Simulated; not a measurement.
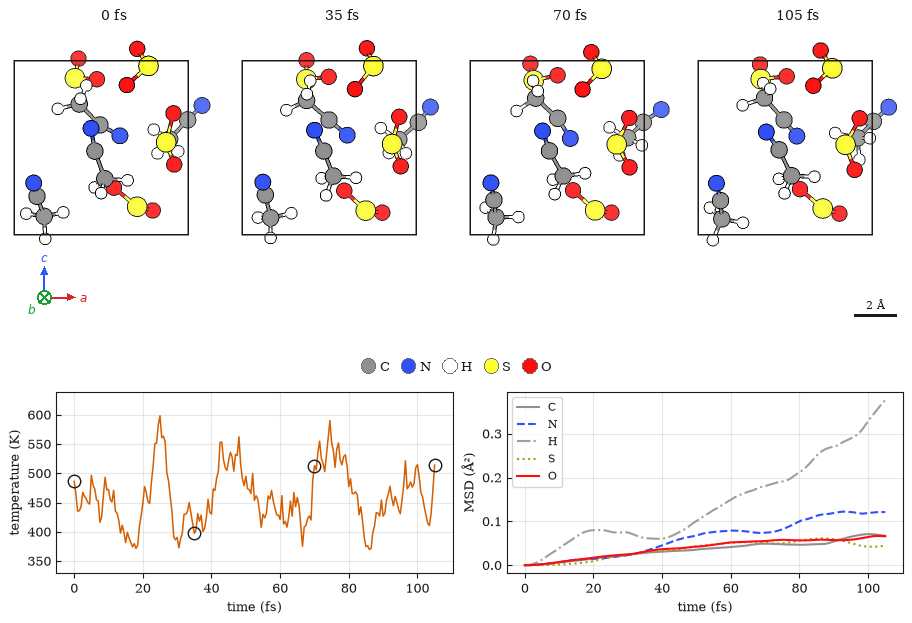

First-principles dynamics of a periodic cell with 4 CH3CN + 4 SO2 at 1.205 g/cm³, 105 fs long. It starts from the last geometry of an earlier run, with fresh velocities. Frames and the history of the run. The picture is a ball-and-stick view of the simulation cell, seen along the b axis.

Computed with an electronic-structure code, DFT PBE-D3(BJ), scalar-relativistic, plane waves, PAW. Set-up: plane-wave cutoff 420 eV; k-point mesh 1 × 1 × 1; Fermi-Dirac smearing 0.05 eV; low-accuracy preset; Langevin thermostat (NVT); set temperature 500 K; time step 0.5 fs; H given the mass 2.014 u; friction 0.05 per fs.

### What happens in this trajectory?

In the second half of the run the atoms are, in the root-mean-square, this far from where they began (common drift taken out): H 0.47 Å, N 0.31 Å, O 0.24 Å, S 0.23 Å, C 0.23 Å. The heavy atoms stay within a fraction of a molecule's size of their starting places; so short a run doesn't tell a liquid from a solid. The mean temperature in the second half is 460 K (standard deviation 46 K). The potential energy is still drifting at the end, so the run hasn't reached equilibrium. The potential energy in the second half lies on average 5.6 meV per atom above the first frame.

Limits of the set-up: the program's low-accuracy preset was used; masses were changed (H 2.014 u), which shifts the vibrations; the periodic images lie only 8.3 Å apart, so the values are limited by the cell's size.

Cost: 14 min on 1 thread of Arm Neoverse V1 (shared host), peak memory 0.6 GiB.
